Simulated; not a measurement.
# C2H5N: search for lower mean-field states in Python

A script is to give a search for lower mean-field states; the system is C2H5N.

Program: the Python package of the program. Level of theory: Hartree-Fock/6-31G*. These are calculated values, not measurements.

### 1 Starting point

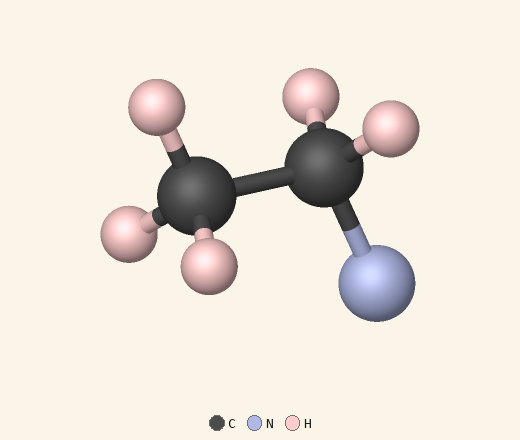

The structure that the script starts from, seen from a chosen angle (carbon dark grey, nitrogen light blue, hydrogen pink).

The script holds or builds the structure itself.

### 2 The script

The input, run_states.py:

```python
# -*- coding: utf-8 -*-
import dft
from ase import Atoms
import numpy as np


def main():
    atoms = Atoms(['C', 'C', 'N', 'H', 'H', 'H', 'H', 'H'], positions=[
        (0.7675, 0.0991, 0.0415),
        (-0.7317, -0.1562, 0.0028),
        (-1.3883, 0.8675, -0.7918),
        (1.2643, -0.6859, 0.6498),
        (1.1859, 0.0743, -0.9873),
        (0.9745, 1.0908, 0.4971),
        (-1.1415, -0.1375, 1.0346),
        (-0.9305, -1.1519, -0.4467),
    ])
    geometry = dft.Crystal.molecule_from_ase(atoms)
    symbols = [site.symbol for site in geometry.cartesian_sites]

    start = np.array([site.position_ang for site in geometry.cartesian_sites])
    for factor in [1.0, 1.3]:
        xyz = (start - start.mean(axis=0)) * factor
        scaled = dft.Crystal.molecule()
        for symbol, place in zip(symbols, xyz):
            scaled = scaled.atom(symbol, place.tolist())
        setup = (
            scaled.calculation()
            .basis(gaussian='6-31G*')
            .functional('hf')
            .spin('collinear', total=2)
        )
        for search in ('off', 'standard'):
            try:
                r = setup.scf(lower_state_search=search).run(threads=1, pin='off').report
            except dft.DftError as error:
                print(f'x{factor} search {search}: {type(error).__name__}')
                continue
            state = r['mean_field']['state']
            print(f'all distances x{factor}, search {search:8s} E = {r["free_energy_ev"]:.5f} eV  <S^2> = {abs(state["spin_squared"]):.3f}  other states met: {len(r["mean_field"]["others"])}')


if __name__ == '__main__':
    main()
```

### 3 What the engine is handed

The package turns the script's settings into the engine's input (first run):

```yaml
crystal:
  periodic: [false, false, false]
  atoms:
    - { symbol: C, position_ang: [0.7674749999999999, 0.09907499999999997, 0.0415] }
    - { symbol: C, position_ang: [-0.7317250000000001, -0.15622500000000003, 0.0028] }
    - { symbol: "N", position_ang: [-1.388325, 0.867475, -0.7918] }
    - { symbol: H, position_ang: [1.264275, -0.685925, 0.6498] }
    - { symbol: H, position_ang: [1.185875, 0.07427499999999998, -0.9873] }
    - { symbol: H, position_ang: [0.974475, 1.090775, 0.4971] }
    - { symbol: H, position_ang: [-1.141525, -0.13752500000000004, 1.0346] }
    - { symbol: H, position_ang: [-0.930525, -1.1519249999999999, -0.4467] }
basis:
  gaussian:
    orbitals: "6-31G*"
hamiltonian:
  xc: hf
magnetization:
  spin_polarized: true
  initial_magnetization: 2.0
scf:
  lower_state_search: "off"
```

### 4 The run

Run with:

```sh
$ python run_states.py
```

What it wrote:

```text
all distances x1.0, search off      E = -3620.15311 eV  <S^2> = 2.019  other states met: 0
all distances x1.0, search standard E = -3620.15311 eV  <S^2> = 2.019  other states met: 0
all distances x1.3, search off      E = -3610.18403 eV  <S^2> = 2.364  other states met: 0
all distances x1.3, search standard E = -3610.18403 eV  <S^2> = 2.364  other states met: 0
```

It took 2.1 s on 1 thread of Arm Neoverse V2, shared host; peak memory 0.17 GiB.

### 5 Inputs of later runs

The engine's inputs for the other runs:

Run 2, against run 1:

```diff
@@ -21 +21 @@
-  lower_state_search: "off"
+  lower_state_search: standard
```

Run 3, against run 1:

```diff
@@ -4,8 +4,8 @@
-    - { symbol: C, position_ang: [0.7674749999999999, 0.09907499999999997, 0.0415] }
-    - { symbol: C, position_ang: [-0.7317250000000001, -0.15622500000000003, 0.0028] }
-    - { symbol: "N", position_ang: [-1.388325, 0.867475, -0.7918] }
-    - { symbol: H, position_ang: [1.264275, -0.685925, 0.6498] }
-    - { symbol: H, position_ang: [1.185875, 0.07427499999999998, -0.9873] }
-    - { symbol: H, position_ang: [0.974475, 1.090775, 0.4971] }
-    - { symbol: H, position_ang: [-1.141525, -0.13752500000000004, 1.0346] }
-    - { symbol: H, position_ang: [-0.930525, -1.1519249999999999, -0.4467] }
+    - { symbol: C, position_ang: [0.9977174999999999, 0.12879749999999995, 0.053950000000000005] }
+    - { symbol: C, position_ang: [-0.9512425000000001, -0.20309250000000004, 0.00364] }
+    - { symbol: "N", position_ang: [-1.8048225, 1.1277175, -1.02934] }
+    - { symbol: H, position_ang: [1.6435575, -0.8917025000000001, 0.84474] }
+    - { symbol: H, position_ang: [1.5416375, 0.09655749999999998, -1.28349] }
+    - { symbol: H, position_ang: [1.2668175, 1.4180075, 0.64623] }
+    - { symbol: H, position_ang: [-1.4839825, -0.17878250000000007, 1.34498] }
+    - { symbol: H, position_ang: [-1.2096825, -1.4975025, -0.58071] }
```

Run 4, against run 1:

```diff
@@ -4,8 +4,8 @@
-    - { symbol: C, position_ang: [0.7674749999999999, 0.09907499999999997, 0.0415] }
-    - { symbol: C, position_ang: [-0.7317250000000001, -0.15622500000000003, 0.0028] }
-    - { symbol: "N", position_ang: [-1.388325, 0.867475, -0.7918] }
-    - { symbol: H, position_ang: [1.264275, -0.685925, 0.6498] }
-    - { symbol: H, position_ang: [1.185875, 0.07427499999999998, -0.9873] }
-    - { symbol: H, position_ang: [0.974475, 1.090775, 0.4971] }
-    - { symbol: H, position_ang: [-1.141525, -0.13752500000000004, 1.0346] }
-    - { symbol: H, position_ang: [-0.930525, -1.1519249999999999, -0.4467] }
+    - { symbol: C, position_ang: [0.9977174999999999, 0.12879749999999995, 0.053950000000000005] }
+    - { symbol: C, position_ang: [-0.9512425000000001, -0.20309250000000004, 0.00364] }
+    - { symbol: "N", position_ang: [-1.8048225, 1.1277175, -1.02934] }
+    - { symbol: H, position_ang: [1.6435575, -0.8917025000000001, 0.84474] }
+    - { symbol: H, position_ang: [1.5416375, 0.09655749999999998, -1.28349] }
+    - { symbol: H, position_ang: [1.2668175, 1.4180075, 0.64623] }
+    - { symbol: H, position_ang: [-1.4839825, -0.17878250000000007, 1.34498] }
+    - { symbol: H, position_ang: [-1.2096825, -1.4975025, -0.58071] }
@@ -21 +21 @@
-  lower_state_search: "off"
+  lower_state_search: standard
```

Lines on the test bed's own set-up are left out of the output.

A comment line of the script is reworded here; the code is as run.

### 6 Run by run

From the records of these 4 runs:

| run | search | energy from run 1 (eV) | <S²> | SCF cycles | CPU time (s) |
| --- | --- | --- | --- | --- | --- |
| 1 | off | 0.0000 | 2.02 | 13 | 0.28 |
| 2 | standard | 0.0000 | 2.02 | 11 | 0.34 |
| 3 | off | 9.9691 | 2.36 | 19 | 0.35 |
| 4 | standard | 9.9691 | 2.36 | 50 | 0.66 |

### 7 Results

| quantity | value |
| --- | --- |
| lower state found by the search | none |
| runs compared | 4 |

What this shows: The search finds no state below that of the single start. All 4 runs converged (11 to 50 cycles). What to keep in mind:
- The count of other states can hold repeated and symmetry-equivalent ends of the search; scaling all distances is a test, and for more than two atoms no physical path.
- The geometry comes from a force field and isn't relaxed at this level.
- The species is open-shell (spin multiplicity 3).
